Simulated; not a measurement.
Run report: NbHg2P3, geometry relaxation (part 1 of 3)

System: NbHg2P3 (P6/mmm, 6 atoms in the cell).
Method: DFT, PBEsol, plane waves, PAW, no spin polarisation.

The structure was built on a prototype by a generator; it need not be a known phase. Figures and captions count atoms from 1; the log counts them from 0 in places.

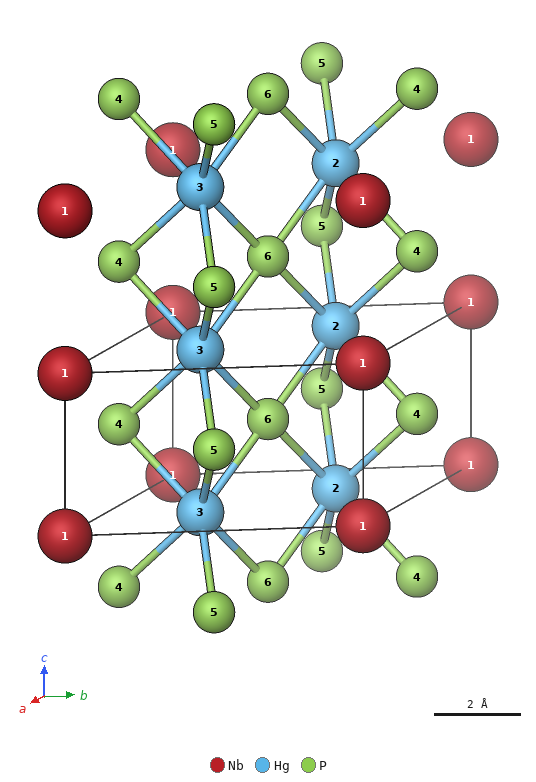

Fig. 1: The input geometry (ball-and-stick view of the cell of the calculation, repeated 1 × 1 × 2, seen slightly off an axis; bonded neighbours outside the cell are drawn too; atoms are numbered from 1 in the order of the input). An atom can appear more than once, as a periodic image.

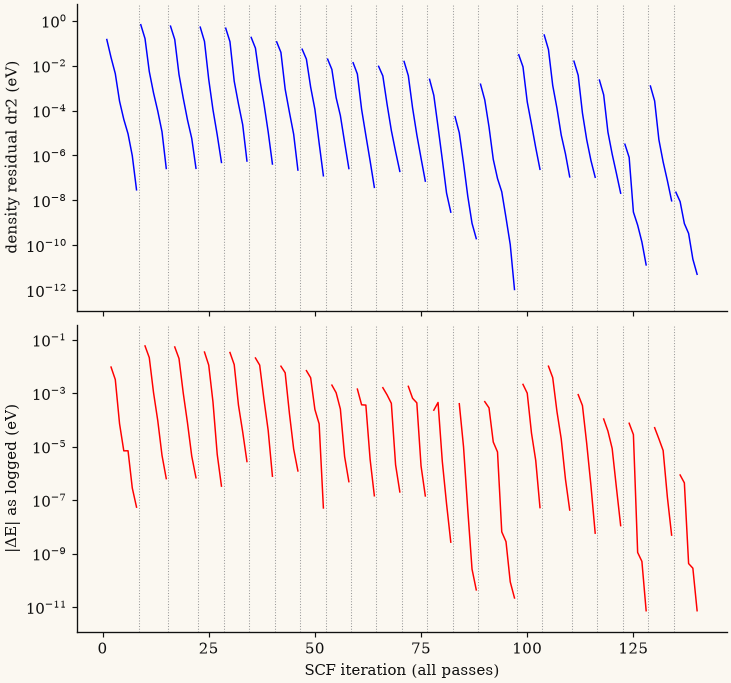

Fig. 2: Convergence of the self-consistent field: density residual dr2 and size of the energy change against the SCF iteration. The dotted lines part the SCF passes of the relaxation: geometry steps, rejected trials and re-solves on a re-selected basis. The 22 passes take 6 to 9 iterations each, 140 in all.

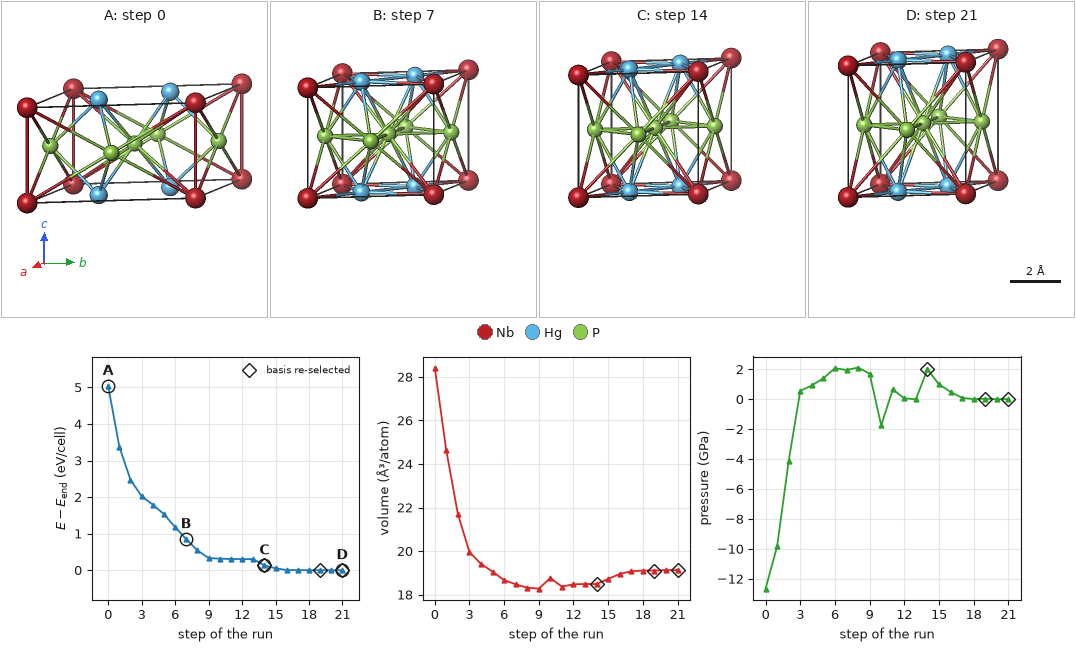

Fig. 3: Frames of the relaxation (ball-and-stick view of the cell of the calculation, seen slightly off an axis) above the curves, on which the letters mark them (the first geometry is step 0 here and step 1 in the log).

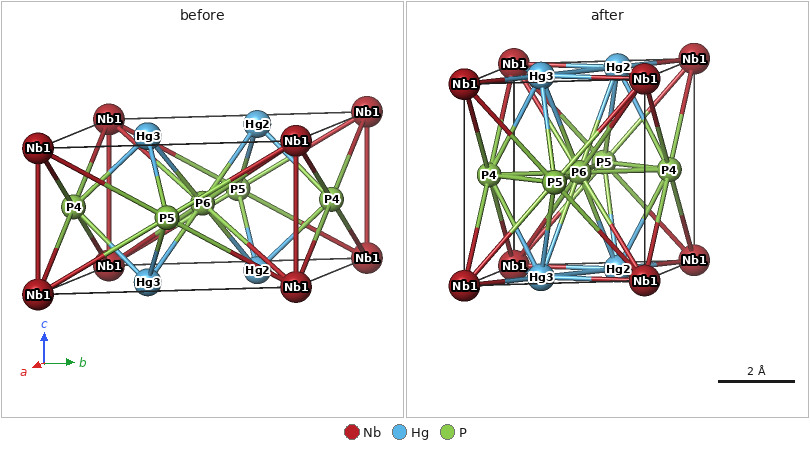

Fig. 4: Before (left) and after (right) the relaxation, at one scale (ball-and-stick view of the cell of the calculation, seen slightly off an axis). After 18 geometry steps the energy has fallen by 5.039 eV per cell of the calculation. All forces vanish by symmetry, so only the cell relaxes. Pressure: −12.66 GPa at the start and 0.00 GPa at the end. 2 further SCFs at an unchanged geometry re-selected the plane-wave basis for the new cell. No atom moves by more than 0.005 Å relative to the cell. The drawn cell changes as follows: a = b 7.093 → 4.954 Å (−30.2 %), c 3.914 → 5.400 Å (+37.9 %); the volume changes by −32.7 %. Among the contacts that change: Nb1–Nb1 3.914 → 5.400 Å, Hg2–Hg3 4.095 → 2.860 Å, Nb1–Hg2 4.095 → 2.860 Å, P4–P5 3.547 → 2.477 Å. New bonds form: Hg2–Hg3 (4.10 → 2.86 Å), Nb1–Hg2 (4.10 → 2.86 Å), Nb1–Hg3 (4.10 → 2.86 Å), P4–P5 (3.55 → 2.48 Å). Among the angles that change: P4–Hg3–P4 87.4° → 124.2°, P4–Hg3–P5 77.5° → 47.8°, P4–Hg3–P5 137.6° → 152.9°. The space group stays P6/mmm (No. 191). The energy change given includes the shifts at the re-selections in mid-walk, which come without any move. A last SCF at the same geometry on a re-selected plane-wave basis shifts the energy by next to nothing (0.0 meV per cell of the calculation). (Atoms are counted from 1 in the order of the input.)

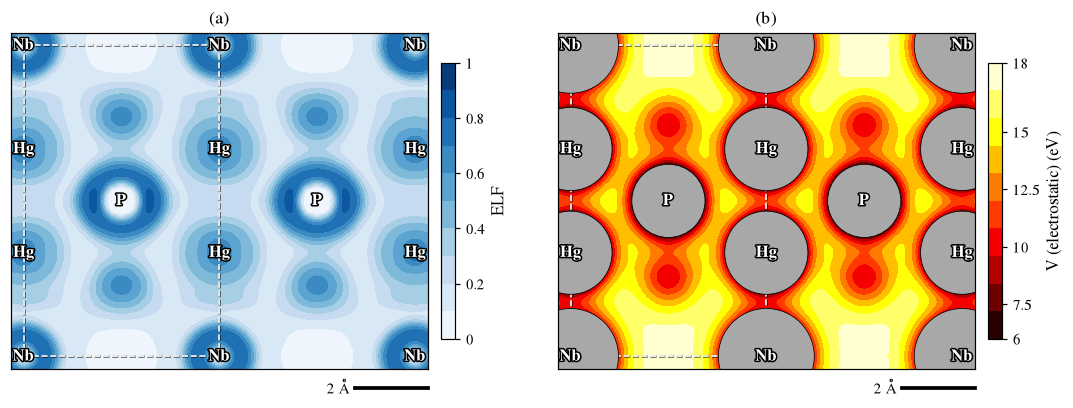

Fig. 5: (a) electron localisation function; (b) electrostatic potential energy of an electron on the (110) plane of the conventional cell. Grey discs, where drawn, cover atomic cores. Atoms in the plane: Nb, Hg and P. Nb–Hg (2.86 Å): the ELF is about 0.30 at the midpoint. Hg–Hg (2.86 Å): the ELF is about 0.25 at the midpoint. The strong features right at Nb and Hg lie inside the PAW spheres (semicore, d or f shells) and say nothing about bonding. Outside the cores the potential energy rises away from the atoms and is highest about 2.5 Å from the nearest atoms; outside the discs it spans about 11 eV, and its zero is arbitrary. Core electrons are frozen (PAW), so the fields are smoothed inside the atomic spheres.

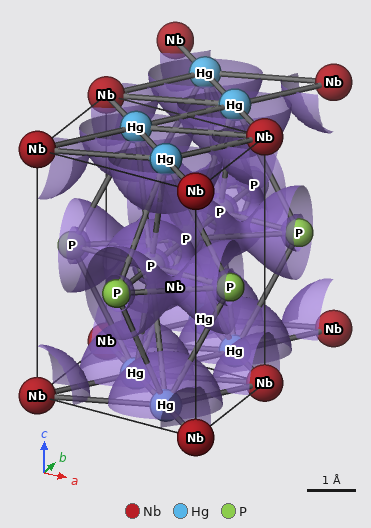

Fig. 6: Isosurface of the valence electron density at 0.4 e/Å³ (purple), seen slightly off an axis. Sticks mark near contacts. The outline is the cell set on symmetry axes. At this value the density is joined into sheets; it holds about 75 % of the electrons treated as valence (semicore included). It is pinched off along the Nb–Hg (2.86 Å), Hg–Hg (2.86 Å) and Hg–P (3.06 Å) contacts. On the grid the lowest density along these lines, outside the cores, is 0.45 e/Å³ (P–P, 2.48 Å), 0.3 e/Å³ (Nb–Hg, 2.86 Å), 0.3 e/Å³ (Hg–Hg, 2.86 Å) and 0.19 e/Å³ (Hg–P, 3.06 Å).

These pictures come from the run below.

## Input file
```yaml
crystal:
  lattice:
    - [7.09345715, 0.0, 0.0]
    - [-3.54672857, 6.14311409, 0.0]
    - [0.0, 0.0, 3.91447987]
  atoms:
    - { symbol: Nb, position: [0.0, 0.0, 0.0] }
    - { symbol: Hg, position: [0.33333333, 0.66666667, 0.0] }
    - { symbol: Hg, position: [0.66666667, 0.33333333, 0.0] }
    - { symbol: P, position: [0.5, 0.0, 0.5] }
    - { symbol: P, position: [0.0, 0.5, 0.5] }
    - { symbol: P, position: [0.5, 0.5, 0.5] }
kpoints:
  mp_grid: { grid: [6, 6, 6] }
hamiltonian:
  xc: pbesol
scf:
  occupations: { method: fermi_dirac, width: 0.03 }
relax:
  f_tol: 0.01
  cell: {}
  max_steps: 120
output:
  write_density: true
  write_potential: true
  elf: true
  volumetric_format: npy
```

Run as:
```bash
dft run input.yaml --threads 2 --pin off --max-ram 2211MiB --backend cpu --events-out ev --progress --plain --runs-dir out
```

## What the program printed
```
Engine: dft, aarch64-unknown-linux-gnu
Pseudopotentials: kind: paw
Pseudopotential: Nb, paw, valence charge 13, recommended cutoff 420 eV (normal), Nb.paw
Pseudopotential: Hg, paw, valence charge 20, recommended cutoff 420 eV (normal), Hg.paw
Pseudopotential: P, paw, valence charge 5, recommended cutoff 420 eV (normal), P.paw
Functional definition: PBEsol
  exchange = pbesol_x
  correlation = pbesol_c
Crystal: 6 atoms, lattice volume = 170.577 Å³
Basis set: ecut = 420 eV, 3343 PW (Γ), exchange–correlation on 96×96×54 points (8 copies of the dense FFT grid, shifted against one another)
Bands: 41, of which v1, the nominal top of the filled ones, is band 34 counted from 1 (33 counted from 0)
Symmetry: 24 space group operations
Space group: P6/mmm (ITA 191), of the structure as read, at distance tolerance 5.5e-5 Å
k-points: 28 of 216
Non-local potential: Nb, projectors of the file, l = 0: 3, l = 1: 2, l = 2: 2, l = 3: 1
Non-local potential: Hg, projectors of the file, l = 0: 3, l = 1: 2, l = 2: 2, l = 3: 1
Non-local potential: P, projectors of the file, l = 0: 2, l = 1: 2, l = 2: 2
PAW form: soft (Blöchl's): semilocal exchange-correlation on the pseudo side does not see the compensation charge
PAW frozen core: Nb, regenerated for the run's functional, and the local potential with it (the file was generated under x = pbe(κ = 0.804, μ = 0.2195149727645171), c = pbe(β = 0.06672455060314922))
PAW frozen core: Hg, regenerated for the run's functional, and the local potential with it (the file was generated under x = pbe(κ = 0.804, μ = 0.2195149727645171), c = pbe(β = 0.06672455060314922))
PAW frozen core: P, regenerated for the run's functional, and the local potential with it (the file was generated under x = pbe(κ = 0.804, μ = 0.2195149727645171), c = pbe(β = 0.06672455060314922))
PAW one-centre angular grid: Nb, 590 points (default); XC on 64 Gauss nodes
PAW one-centre angular grid: Hg, 590 points (default); XC on 64 Gauss nodes
PAW one-centre angular grid: P, 110 points (default); XC on 64 Gauss nodes
Initial density: superposition of atomic densities (neutral atoms: chi_scale 0, normalization atom), corrected by the library's trained network
Initial wavefunctions: pseudopotential atomic-orbital guess
Functional: x = pbesol(κ = 0.804, μ = 0.12345679012345678), c = pbesol(β = 0.046)
SCF iter   1: F=—  HF=-34041.471834 eV  |F-HF|=—  |Δ(HF+E_count)|=         —  Δρ=7.07e-3  dr2=1.46e-1  ethr=1.77e-3  ⟨swp⟩=9.1  Hψ=5045  notcnv=0
preconditioner: auto → Kerker (q_TF=auto, 2.341 Å⁻¹)  [metal: Δε(μ)=0.023 eV  Ē_g=5.953 eV  σ=0.030 eV  W_gap=0.19  n_scr=32 (ndim 8)  ℏωp=18.9 eV  f_vac=0.000  D(μ)=12.05/eV (n_scr^D=130)]
SCF iter   2: F=—  HF=-34041.462367 eV  |F-HF|=—  |Δ(HF+E_count)|=   9.47e-3  Δρ=3.49e-3  dr2=2.30e-2  ethr=2.14e-4  ⟨swp⟩=1.9  Hψ=1518  notcnv=0
SCF iter   3: F=—  HF=-34041.459134 eV  |F-HF|=—  |Δ(HF+E_count)|=   3.23e-3  Δρ=1.14e-3  dr2=4.40e-3  ethr=3.38e-5  ⟨swp⟩=2.0  Hψ=1597  notcnv=0
SCF iter   4: F=—  HF=-34041.459062 eV  |F-HF|=—  |Δ(HF+E_count)|=   7.22e-5  Δρ=3.34e-4  dr2=2.62e-4  ethr=6.47e-6  ⟨swp⟩=1.2  Hψ=1172  notcnv=0
SCF iter   5: F=—  HF=-34041.459069 eV  |F-HF|=—  |Δ(HF+E_count)|=   6.96e-6  Δρ=1.60e-4  dr2=4.06e-5  ethr=3.86e-7  ⟨swp⟩=2.0  Hψ=1659  notcnv=0
SCF iter   6: F=—  HF=-34041.459062 eV  |F-HF|=—  |Δ(HF+E_count)|=   7.01e-6  Δρ=4.30e-5  dr2=9.19e-6  ethr=5.97e-8  ⟨swp⟩=2.0  Hψ=1537  notcnv=0
SCF iter   7: F=—  HF=-34041.459062 eV  |F-HF|=—  |Δ(HF+E_count)|=   2.84e-7  Δρ=1.52e-5  dr2=9.75e-7  ethr=1.35e-8  ⟨swp⟩=1.4  Hψ=1190  notcnv=0
SCF iter   8: F=-34041.459062 eV  HF=-34041.459062 eV  |F-HF|=6.49e-9  |Δ(HF+E_count)|=   5.44e-8  Δρ=3.58e-6  dr2=2.94e-8  ethr=1.47e-10  ⟨swp⟩=9.1  Hψ=8487  notcnv=0
SCF 1 converged in 8 iterations: F = -34041.459062 eV  dr2 = 2.94e-8
  greatest PAW one-centre occupation: 1.000 electrons in one spin orbital (limit 2), on the Hg atom at site 2 (counted from 0), in its partial waves of l = 0
relax step   1: F+E_penalty+E_count = -34041.45906170 eV  Δ(F+E_penalty+E_count) = +0.000e0 eV  max|allowed force component| = 3.518e-18 eV/Å  Δτ_max = 0.0000 Å  P = -12.656 GPa  Ω = 170.577 Å³  (8 SCF iters, dr2 threshold 1.00e-7 eV, accepted)
Crystal: 6 atoms, lattice volume = 147.737 Å³
Basis set: ecut = 420 eV, 2881 PW (Γ), exchange–correlation on 96×96×54 points (8 copies of the dense FFT grid, shifted against one another)
Initial density: handed on by an earlier stage of this run
Initial wavefunctions: those handed on with the density
iter 1 solved again at ethr=9.81e-4 eV; its pass at ethr=3.10e-3 eV (dr2=6.67e-1 eV) is discarded
SCF iter   1: F=—  HF=-34043.199370 eV  |F-HF|=—  |Δ(HF+E_count)|=         —  Δρ=1.06e-2  dr2=6.68e-1  ethr=9.81e-4  ⟨swp⟩=1.4  Hψ=6606  notcnv=0
preconditioner: auto → Kerker (q_TF=auto, 2.397 Å⁻¹)  [metal: Δε(μ)=0.015 eV  Ē_g=6.355 eV  σ=0.030 eV  W_gap=0.12  n_scr=32 (ndim 8)  ℏωp=20.3 eV  f_vac=0.000  D(μ)=8.80/eV (n_scr^D=74)]
SCF iter   2: F=—  HF=-34043.140833 eV  |F-HF|=—  |Δ(HF+E_count)|=   5.85e-2  Δρ=4.64e-3  dr2=1.60e-1  ethr=9.81e-4  ⟨swp⟩=1.4  Hψ=1168  notcnv=0
SCF iter   3: F=—  HF=-34043.119402 eV  |F-HF|=—  |Δ(HF+E_count)|=   2.14e-2  Δρ=1.38e-3  dr2=5.52e-3  ethr=2.35e-4  ⟨swp⟩=2.1  Hψ=1547  notcnv=0
SCF iter   4: F=—  HF=-34043.118339 eV  |F-HF|=—  |Δ(HF+E_count)|=   1.06e-3  Δρ=5.19e-4  dr2=6.13e-4  ethr=8.11e-6  ⟨swp⟩=2.2  Hψ=1775  notcnv=0
SCF iter   5: F=—  HF=-34043.118245 eV  |F-HF|=—  |Δ(HF+E_count)|=   9.38e-5  Δρ=2.56e-4  dr2=9.49e-5  ethr=9.02e-7  ⟨swp⟩=2.9  Hψ=1903  notcnv=0
SCF iter   6: F=—  HF=-34043.118250 eV  |F-HF|=—  |Δ(HF+E_count)|=   4.72e-6  Δρ=8.38e-5  dr2=1.13e-5  ethr=1.40e-7  ⟨swp⟩=2.0  Hψ=1825  notcnv=0
SCF iter   7: F=-34043.118249 eV  HF=-34043.118249 eV  |F-HF|=5.22e-9  |Δ(HF+E_count)|=   6.36e-7  Δρ=1.31e-5  dr2=2.63e-7  ethr=8.82e-10  ⟨swp⟩=9.3  Hψ=8978  notcnv=0
SCF 2 converged in 7 iterations: F = -34043.118249 eV  dr2 = 2.63e-7
relax step   2: F+E_penalty+E_count = -34043.11824888 eV  Δ(F+E_penalty+E_count) = -1.659e0 eV  max|allowed force component| = 2.313e-17 eV/Å  Δτ_max = 0.0000 Å  P = -9.824 GPa  Ω = 147.737 Å³  energy of the carried Pulay correction = +3.235e-3 eV  (7 SCF iters, dr2 threshold 6.00e-7 eV, accepted)
[... from here on the SCF iterations and repeated set-up lines of each step are left out, up to the last step ...]
SCF 3 converged in 7 iterations: F = -34044.024055 eV  dr2 = 2.67e-7
relax step   3: F+E_penalty+E_count = -34044.02405453 eV  Δ(F+E_penalty+E_count) = -9.058e-1 eV  max|allowed force component| = 2.212e-17 eV/Å  Δτ_max = 0.0000 Å  P = -4.109 GPa  Ω = 130.228 Å³  energy of the carried Pulay correction = +6.040e-3 eV  (7 SCF iters, dr2 threshold 6.00e-7 eV, accepted)
SCF 4 converged in 6 iterations: F = -34044.472440 eV  dr2 = 4.88e-7
```

The PBEsol relaxation behind this (6 atoms in its input) needed 1.9 min (wall time) on 2 threads of Arm Neoverse V1, with a peak memory of 0.53 GiB. The host was shared, and the program was a development build.
